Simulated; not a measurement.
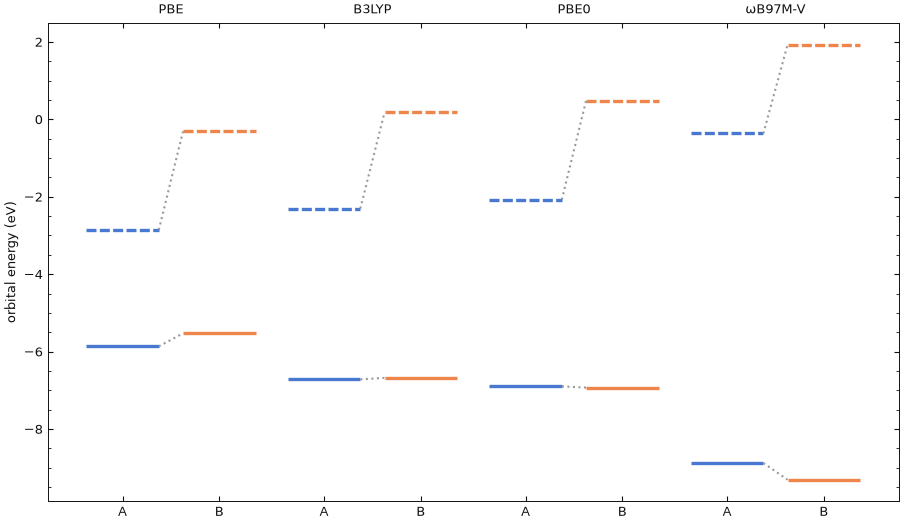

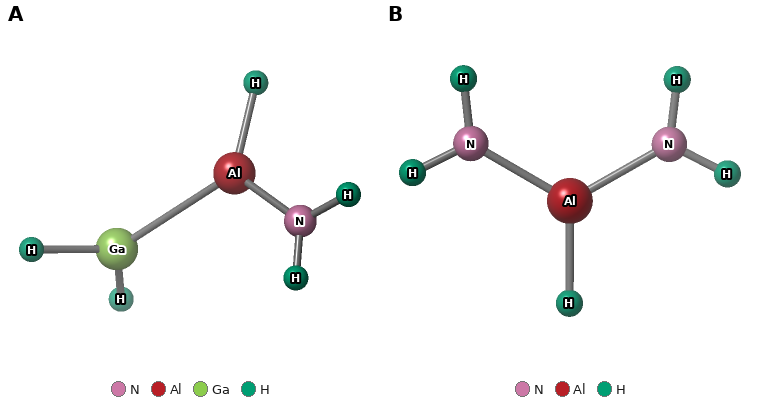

One change: A, GaAlNH₅ (SMILES [NH2][AlH][GaH2]), becomes B, AlN₂H₅ (SMILES [NH2][AlH][NH2]). GaH₂ on Al is replaced by NH₂. HOMO (solid) and LUMO (dashed) computed in def2-TZVPP at PBE0-D4/def2-TZVP geometries, both minima by their frequencies, gas phase. Empty levels above zero depend strongly on the basis.

Question: What does the change do to HOMO and LUMO?

Answer: PBE: the HOMO rises by 0.34 eV, the LUMO rises by 2.54 eV, and the separation goes from 3.01 to 5.22 eV. B3LYP: the HOMO rises by 0.04 eV, the LUMO rises by 2.48 eV, and the separation goes from 4.41 to 6.85 eV. PBE0: the HOMO falls by 0.03 eV, the LUMO rises by 2.55 eV, and the separation goes from 4.82 to 7.41 eV. ωB97M-V: the HOMO falls by 0.43 eV, the LUMO rises by 2.29 eV, and the separation goes from 8.51 to 11.24 eV.

Question: Do the functionals agree on the effect?

Answer: Not on every direction; the HOMO shift lies between −0.43 and 0.34 eV and the LUMO shift between 2.29 and 2.55 eV, while the separations themselves differ by up to 6.0 eV between functionals.
